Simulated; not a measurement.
**Two runs on AlH2Cl**

System: AlH2Cl.
Method of run A: RKS CAM-B3LYP-D4/def2-TZVPP.

The geometry: displaced from a GFN2-xTB structure. Text and figures count atoms from 1; the logs count them from 0 in places.

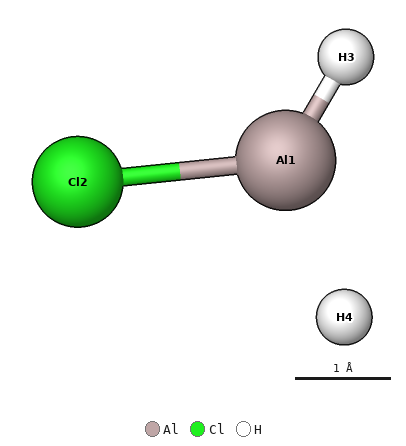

Figure 1. The structure (ball-and-stick view, seen on its broad side; atoms are numbered from 1 in the order of the input). Sticks mark near contacts. Bond lengths as drawn: Al–Cl 2.21 Å and Al–H 1.26 Å.

## Input, run A
```yaml
crystal:
  periodic: [false, false, false]
  atoms:
    - {symbol: Al, position_ang: [-0.206600, -0.180700, -0.186400]}
    - {symbol: Cl, position_ang: [1.380100, -0.093500, 1.343500]}
    - {symbol: H, position_ang: [-1.229600, -0.918700, -0.158400]}
    - {symbol: H, position_ang: [0.239100, 1.072900, -1.347600]}
basis:
  gaussian: {orbitals: def2-TZVPP}
hamiltonian: {xc: {name: CAM-B3LYP}, dispersion: d4}
output: {forces: true}
```

Hardware: 4 CPU threads, shared host.

## Output (run A)
```
Functional definition: CAM-B3LYP
  parameter alpha = 0.19
  parameter beta = 0.46
  parameter omega = 0.33/bohr
  parameter ac = 0.81
  exchange = (1 - alpha - beta)*b88_x + beta*b88_x_sr(omega) + alpha*exact_x + beta*exact_x_lr(omega)
  correlation = (1 - ac)*vwn5_c + ac*lyp_c
719 factors; their error is unknown
159 factors; integrals over basis functions are off by at most 1.4e-5 eV
mean field evaluation 1: about -19152.5960 eV, gradient 1.6e1 eV
mean field evaluation 2: about -19152.9162 eV, gradient 1.4e1 eV
mean field evaluation 4: about -19153.2915 eV, gradient 2.7e-1 eV
mean field evaluation 8: about -19153.3204 eV, gradient 5.4e-3 eV
mean field -19153.32043774 eV, -703.8715435001 hartree, gradient 2.1e-5 eV, S^2 0.000000; 0 other end points of the search recorded, 0 dependent functions left out
the calculation of the forces begins
reference -19153.32055043 eV, -703.8715476414 hartree; 16, 16 occupied and 96, 96 virtual orbitals, 719 factors
Total energy: -19153.36776334 eV, -703.8732826839 hartree
Atom 0 at    -0.206600    -0.180700    -0.186400 Å, force     8.376358     6.686786    -0.575045 eV/Å
Atom 1 at     1.380100    -0.093500     1.343500 Å, force    -1.114397    -0.325341    -0.784571 eV/Å
Atom 2 at    -1.229600    -0.918700    -0.158400 Å, force    -6.553840    -4.904591     0.290907 eV/Å
Atom 3 at     0.239100     1.072900    -1.347600 Å, force    -0.708120    -1.456853     1.068709 eV/Å
Dipole moment:    -0.414968    -0.202426    -0.208717 e Å
```

The input of run B differs as follows (lines with − go, lines with + come):
```diff
-hamiltonian: {xc: {name: CAM-B3LYP}, dispersion: d4}
+correlation: {method: ccsd_t}
```

Predict how the results change.

The total energies belong to different models, so their difference says nothing on which is more stable or more accurate. The largest force goes from 10.733 to 10.856 eV/Å. The dipole moment goes from 2.43 to 2.37 D.

## Output (run B)
```
Functional definition: HF
  exchange = exact_x
  correlation = 0
655 factors; integrals over basis functions are off by at most 8.9e-4 eV
mean field evaluation 1: about -19118.0896 eV, gradient 1.5e1 eV
mean field evaluation 2: about -19118.0917 eV, gradient 1.5e1 eV
mean field evaluation 4: about -19118.9852 eV, gradient 1.5e0 eV
mean field evaluation 8: about -19118.9945 eV, gradient 2.9e-4 eV
mean field evaluation 16: about -19118.9942 eV, gradient 2.9e-1 eV
mean field -19118.99450461 eV, -702.6100887243 hartree, gradient 3.6e-6 eV, S^2 0.000000; 0 other end points of the search recorded, 0 dependent functions left out
10 core orbitals not correlated: weight in the atoms' cores, before any rotation towards them, 1.000 or more for the frozen orbitals, at most 0.000 for the correlated occupied ones
reference -19118.99450461 eV, -702.6100887243 hartree; 6, 6 occupied and 96, 96 virtual orbitals, 655 factors
second order -7.40019321 eV of doubles, -0.00000000 eV of singles
cycle   1  -8.02019409 eV  change   -6.2e-1 eV  update   5.9e-2
cycle   2  -8.25769464 eV  change   -2.4e-1 eV  update   1.9e-2
cycle   3  -8.28104097 eV  change   -2.3e-2 eV  update   7.3e-3
cycle   4  -8.27706987 eV  change    4.0e-3 eV  update   2.3e-3
cycle   5  -8.27681835 eV  change    2.5e-4 eV  update   8.0e-4
cycle   6  -8.27684911 eV  change   -3.1e-5 eV  update   2.6e-4
cycle   7  -8.27682993 eV  change    1.9e-5 eV  update   8.4e-5
cycle   8  -8.27684926 eV  change   -1.9e-5 eV  update   3.0e-5
cycle   9  -8.27684891 eV  change    3.4e-7 eV  update   9.7e-6
cycle  10  -8.27684440 eV  change    4.5e-6 eV  update   3.4e-6
perturbative correction -0.28921781 eV, -0.0106285584 hartree
the calculation of the forces begins
Total energy: -19127.56056681 eV, -702.9248857040 hartree
Atom 0 at    -0.206600    -0.180700    -0.186400 Å, force     8.480016     6.754214    -0.573429 eV/Å
Atom 1 at     1.380100    -0.093500     1.343500 Å, force    -1.044694    -0.318065    -0.723687 eV/Å
Atom 2 at    -1.229600    -0.918700    -0.158400 Å, force    -6.742597    -5.031529     0.280882 eV/Å
Atom 3 at     0.239100     1.072900    -1.347600 Å, force    -0.692725    -1.404620     1.016235 eV/Å
Dipole moment:    -0.404601    -0.204254    -0.197527 e Å
```

## The two runs side by side

| quantity | run A | run B |
| --- | --- | --- |
| outcome | converged | converged |
| total energy (hartree) | −703.873283 | −702.924886 |
| dipole moment (D) | 2.43 | 2.37 |
| largest force (eV/Å) | 10.733 | 10.856 |
| basis functions | 112 | 112 |
| wall time (shared host) | 0.8 s | 5.5 s |
